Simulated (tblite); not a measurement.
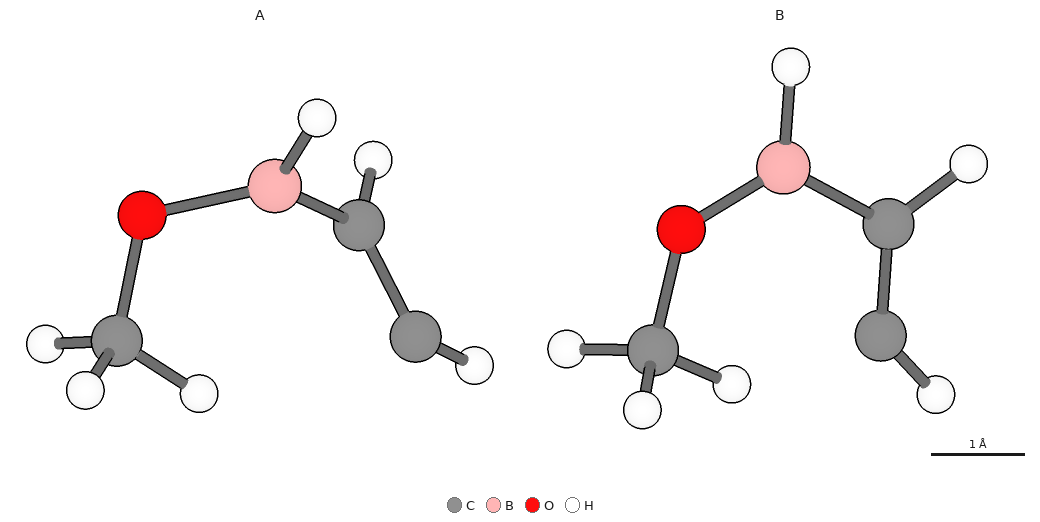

Two geometries of C3H6BO (multiplicity 2), drawn at one scale. One is the start of a relaxation, the other its converged end. The picture is a ball-and-stick view, seen from a free direction.

The calculation used tblite, GFN2-xTB geometry optimisation, gas phase. 

Q: Which geometry has the lower energy?

A: Structure B is the relaxed one. The atom that moves furthest after the best rigid fit is an H atom (1.15 Å). By element the largest moves are H 1.15 Å, C 0.65 Å, O 0.30 Å, B 0.25 Å. Among the contacts that change: B–O 1.465 → 1.326 Å, C–C 1.347 → 1.302 Å, B–H 1.208 → 1.173 Å, C–H 1.120 → 1.092 Å. Bond angles that change, for instance: C–C–H 122.5° → 137.2°, B–O–C 113.1° → 125.3°, H–C–H 105.4° → 110.3°. Groups turn about B–C by about 85°, B–O by about 50°. After 88 geometry steps the energy has fallen by 26.5 kcal/mol.

The GFN2-xTB geometry optimisation behind this (11 atoms in its input) took 0.23 s of wall time on one thread of Arm Neoverse V2, with a peak memory of 0.18 GiB. The host was shared, so the time is rough.
